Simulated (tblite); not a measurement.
# C$_{3}$H$_{8}$S$_{2}$: geometry relaxation

The run: geometry relaxation of C$_{3}$H$_{8}$S$_{2}$ (methyl ethyl disulfide). Method and program: GFN2-xTB geometry optimisation, gas phase (tblite 0.8.0).

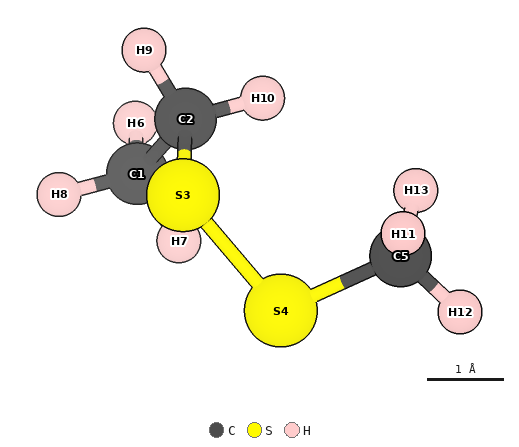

**Figure 1.** The structure as given in the input (ball-and-stick view, seen at a tilt; atoms are numbered from 1 in the order of the input).

Key numbers:

- outcome: converged
- total energy: −462.7186 eV
- hardware: 1 CPU thread, shared host
- peak memory: 0.18 GiB

The input:
```
{"job": {"xc": "GFN2-xTB", "basis": "xTB", "kind": "relax"}, "charge": 0, "multiplicity": 1}
C     -2.062400    -0.196200    -0.073600
C     -1.021300     0.854300     0.242800
S      0.169700     0.276600     1.527900
S      1.210800    -1.199900     0.557600
C      2.482400    -0.264200    -0.300800
H     -2.797000     0.219500    -0.788600
H     -1.636900    -1.084500    -0.534500
H     -2.620700    -0.489100     0.826000
H     -1.502700     1.744000     0.643700
H     -0.474600     1.146200    -0.643900
H      3.100100     0.293400     0.397600
H      3.124000    -0.958900    -0.854300
H      2.024100     0.425100    -1.017600
```

The first line tells a small driver script what to run in tblite; the rest is the geometry in Å.

Command:
```bash
OMP_NUM_THREADS=1 python <driver script> task.json out
```

Log:
```
step      E/eV     max force
  0    -462.66895    0.910
  1    -462.69482    0.313
  2    -462.70243    0.218
  3    -462.70628    0.174
  4    -462.70966    0.158
  5    -462.71135    0.108
  6    -462.71234    0.069
  7    -462.71293    0.067
  8    -462.71347    0.086
  9    -462.71394    0.073
 10    -462.71430    0.039
 11    -462.71452    0.033
 12    -462.71470    0.048
 13    -462.71493    0.059
 14    -462.71526    0.056
 15    -462.71565    0.054
 16    -462.71601    0.057
 17    -462.71633    0.053
 18    -462.71662    0.044
 19    -462.71689    0.040
 20    -462.71706    0.033
 21    -462.71716    0.029
 22    -462.71724    0.023
 23    -462.71734    0.027
 24    -462.71744    0.028
 25    -462.71754    0.028
 26    -462.71762    0.027
 27    -462.71770    0.025
 28    -462.71779    0.027
 29    -462.71791    0.038
 30    -462.71801    0.035
 31    -462.71807    0.019
 32    -462.71811    0.018
 33    -462.71815    0.017
 34    -462.71819    0.023
 35    -462.71823    0.021
 36    -462.71827    0.018
 37    -462.71830    0.016
 38    -462.71834    0.019
 39    -462.71838    0.023
 40    -462.71841    0.016
 41    -462.71844    0.015
 42    -462.71845    0.012
 43    -462.71847    0.012
 44    -462.71849    0.010
 45    -462.71850    0.008
 46    -462.71851    0.006
 47    -462.71851    0.006
 48    -462.71852    0.005
 49    -462.71852    0.005
 50    -462.71853    0.004
 51    -462.71853    0.005
 52    -462.71853    0.004
 53    -462.71853    0.004
 54    -462.71853    0.005
 55    -462.71853    0.006
 56    -462.71854    0.006
 57    -462.71854    0.005
 58    -462.71854    0.006
 59    -462.71855    0.011
 60    -462.71856    0.017
 61    -462.71858    0.020
 62    -462.71860    0.015
 63    -462.71861    0.005
 64    -462.71861    0.003
```

Trajectory as extended XYZ (Å, eV, eV/Å), 8 of the 12 frames kept, from step=0 to step=64:
```
13
Properties=species:S:1:pos:R:3:forces:R:3 step=0 energy=-462.66895
C    -2.0624   -0.1962   -0.0736   -0.7720   0.0810  -0.2130
C    -1.0213    0.8543    0.2428   -0.2250  -0.2100   0.1250
S     0.1697    0.2766    1.5279    0.0800  -0.0540  -0.3160
S     1.2108   -1.1999    0.5576   -0.4650   0.0040   0.2960
C     2.4824   -0.2642   -0.3008    0.5400   0.3730  -0.6310
H    -2.7970    0.2195   -0.7886    0.3240  -0.1340   0.2810
H    -1.6369   -1.0845   -0.5345    0.1480   0.0100   0.1320
H    -2.6207   -0.4891    0.8260    0.2940   0.0640  -0.2270
H    -1.5027    1.7440    0.6437    0.1250   0.0010   0.2350
H    -0.4746    1.1462   -0.6439    0.2640  -0.0200  -0.1640
H     3.1001    0.2934    0.3976   -0.0750  -0.0140   0.1070
H     3.1240   -0.9589   -0.8543   -0.2910   0.0360   0.2140
H     2.0241    0.4251   -1.0176    0.0520  -0.1360   0.1600
13
Properties=species:S:1:pos:R:3:forces:R:3 step=11 energy=-462.71452
C    -2.0800   -0.1954   -0.0825    0.0090  -0.0080   0.0100
C    -1.0311    0.8489    0.2354   -0.0120   0.0080   0.0040
S     0.1705    0.2819    1.5058   -0.0250   0.0050  -0.0210
S     1.1842   -1.1853    0.5475   -0.0040   0.0030  -0.0290
C     2.4919   -0.2457   -0.3142   -0.0040  -0.0110   0.0000
H    -2.8006    0.2040   -0.7936    0.0160   0.0090  -0.0070
H    -1.6186   -1.0802   -0.5166    0.0220  -0.0130   0.0140
H    -2.6089   -0.4891    0.8205   -0.0010  -0.0030   0.0220
H    -1.4721    1.7382    0.6829   -0.0090   0.0120  -0.0190
H    -0.4663    1.1341   -0.6527   -0.0080   0.0100   0.0270
H     3.0910    0.2953    0.4104   -0.0070  -0.0070   0.0240
H     3.0970   -0.9782   -0.8353    0.0200  -0.0150  -0.0100
H     2.0388    0.4377   -1.0253    0.0030   0.0110  -0.0140
13
Properties=species:S:1:pos:R:3:forces:R:3 step=17 energy=-462.71633
C    -2.0761   -0.1994   -0.0757    0.0110   0.0240  -0.0060
C    -1.0371    0.8555    0.2392    0.0040   0.0160  -0.0130
S     0.1647    0.2810    1.5012    0.0400  -0.0090   0.0000
S     1.1656   -1.1815    0.5171   -0.0380   0.0060   0.0070
C     2.4912   -0.2467   -0.3188    0.0040  -0.0060   0.0070
H    -2.7895    0.1919   -0.7979   -0.0220  -0.0160  -0.0030
H    -1.6008   -1.0834   -0.4994   -0.0100   0.0140   0.0330
H    -2.6087   -0.4890    0.8276    0.0050   0.0050  -0.0220
H    -1.4763    1.7492    0.6799   -0.0410  -0.0270   0.0190
H    -0.4739    1.1432   -0.6483    0.0110  -0.0060  -0.0120
H     3.0786    0.2846    0.4224    0.0130  -0.0030   0.0100
H     3.0989   -0.9846   -0.8300    0.0240   0.0090  -0.0130
H     2.0590    0.4456   -1.0348   -0.0010  -0.0070  -0.0070
13
Properties=species:S:1:pos:R:3:forces:R:3 step=29 energy=-462.71791
C    -2.0747   -0.1995   -0.0728    0.0070   0.0130   0.0030
C    -1.0450    0.8653    0.2388    0.0130   0.0000   0.0130
S     0.1747    0.2876    1.4871   -0.0310   0.0170  -0.0130
S     1.1501   -1.1792    0.4882   -0.0010  -0.0250   0.0030
C     2.4978   -0.2533   -0.3216    0.0040   0.0000   0.0050
H    -2.7864    0.1709   -0.8080    0.0010   0.0060   0.0010
H    -1.5905   -1.0883   -0.4745   -0.0030   0.0020   0.0110
H    -2.6134   -0.4759    0.8307   -0.0050  -0.0100  -0.0100
H    -1.4965    1.7452    0.6945    0.0010  -0.0080  -0.0010
H    -0.4882    1.1666   -0.6487   -0.0200  -0.0030   0.0040
H     3.0724    0.2688    0.4356    0.0230   0.0100   0.0040
H     3.1140   -0.9878   -0.8274    0.0070  -0.0080  -0.0050
H     2.0812    0.4457   -1.0398    0.0040   0.0070  -0.0140
13
Properties=species:S:1:pos:R:3:forces:R:3 step=34 energy=-462.71819
C    -2.0760   -0.1989   -0.0722   -0.0050  -0.0050   0.0010
C    -1.0478    0.8668    0.2393   -0.0110   0.0030  -0.0040
S     0.1746    0.2901    1.4814    0.0150  -0.0140   0.0080
S     1.1516   -1.1809    0.4859   -0.0010   0.0230   0.0030
C     2.5022   -0.2549   -0.3212    0.0030  -0.0020   0.0000
H    -2.7849    0.1694   -0.8108   -0.0040   0.0030  -0.0030
H    -1.5910   -1.0897   -0.4681    0.0060   0.0030  -0.0060
H    -2.6176   -0.4746    0.8293   -0.0110  -0.0010   0.0040
H    -1.5002    1.7431    0.7005   -0.0060   0.0050   0.0020
H    -0.4986    1.1744   -0.6505    0.0010  -0.0060  -0.0010
H     3.0775    0.2669    0.4364    0.0060  -0.0020  -0.0040
H     3.1182   -0.9899   -0.8269    0.0040  -0.0060   0.0000
H     2.0877    0.4445   -1.0408    0.0040  -0.0010   0.0000
13
Properties=species:S:1:pos:R:3:forces:R:3 step=46 energy=-462.71851
C    -2.0819   -0.1994   -0.0708    0.0000  -0.0010   0.0000
C    -1.0568    0.8688    0.2431    0.0040  -0.0010  -0.0010
S     0.1753    0.2942    1.4788   -0.0030   0.0010   0.0040
S     1.1533   -1.1728    0.4807   -0.0020   0.0000  -0.0020
C     2.5126   -0.2567   -0.3230    0.0030   0.0020  -0.0010
H    -2.7864    0.1662   -0.8152   -0.0030   0.0040   0.0030
H    -1.5918   -1.0890   -0.4629    0.0010  -0.0030  -0.0020
H    -2.6298   -0.4751    0.8271    0.0000   0.0020   0.0030
H    -1.5102    1.7430    0.7079   -0.0020  -0.0040  -0.0010
H    -0.5106    1.1791   -0.6474    0.0000   0.0020  -0.0040
H     3.0906    0.2620    0.4345    0.0020   0.0010   0.0030
H     3.1245   -0.9982   -0.8246    0.0010  -0.0040   0.0000
H     2.1068    0.4442   -1.0460   -0.0010   0.0020  -0.0010
13
Properties=species:S:1:pos:R:3:forces:R:3 step=52 energy=-462.71853
C    -2.0820   -0.1997   -0.0708    0.0000   0.0000   0.0000
C    -1.0568    0.8685    0.2428   -0.0010   0.0020   0.0000
S     0.1746    0.2947    1.4792    0.0020  -0.0010  -0.0030
S     1.1531   -1.1716    0.4802   -0.0010   0.0000   0.0000
C     2.5137   -0.2565   -0.3231   -0.0010  -0.0010   0.0020
H    -2.7872    0.1670   -0.8140   -0.0020   0.0000  -0.0010
H    -1.5928   -1.0896   -0.4635    0.0000   0.0000  -0.0020
H    -2.6296   -0.4749    0.8275    0.0020  -0.0010   0.0030
H    -1.5114    1.7418    0.7077   -0.0010   0.0020   0.0000
H    -0.5110    1.1798   -0.6477   -0.0010  -0.0020   0.0000
H     3.0921    0.2617    0.4346    0.0010   0.0000   0.0010
H     3.1244   -0.9993   -0.8241    0.0010   0.0000   0.0000
H     2.1086    0.4446   -1.0464    0.0010   0.0010   0.0000
13
Properties=species:S:1:pos:R:3:forces:R:3 step=64 energy=-462.71861
C    -2.0864   -0.1999   -0.0689    0.0010  -0.0010  -0.0010
C    -1.0611    0.8701    0.2381    0.0000   0.0010   0.0010
S     0.1749    0.2989    1.4713    0.0010   0.0010  -0.0010
S     1.1521   -1.1692    0.4737    0.0010  -0.0010   0.0000
C     2.5209   -0.2580   -0.3201   -0.0010   0.0010  -0.0010
H    -2.8031    0.1682   -0.8003    0.0000   0.0010   0.0010
H    -1.5988   -1.0852   -0.4737    0.0000  -0.0030   0.0000
H    -2.6202   -0.4830    0.8353   -0.0010   0.0010  -0.0010
H    -1.5147    1.7435    0.7037   -0.0010   0.0010   0.0010
H    -0.5193    1.1807   -0.6551   -0.0010  -0.0020  -0.0010
H     3.0986    0.2545    0.4420    0.0010  -0.0020   0.0010
H     3.1300   -1.0022   -0.8213    0.0000   0.0010   0.0010
H     2.1227    0.4481   -1.0423   -0.0010   0.0010  -0.0020
```

Timing: the GFN2-xTB geometry optimisation behind this (13 atoms in its input) needed 0.31 s on one thread of Arm Neoverse V1. The machine was shared with other jobs.
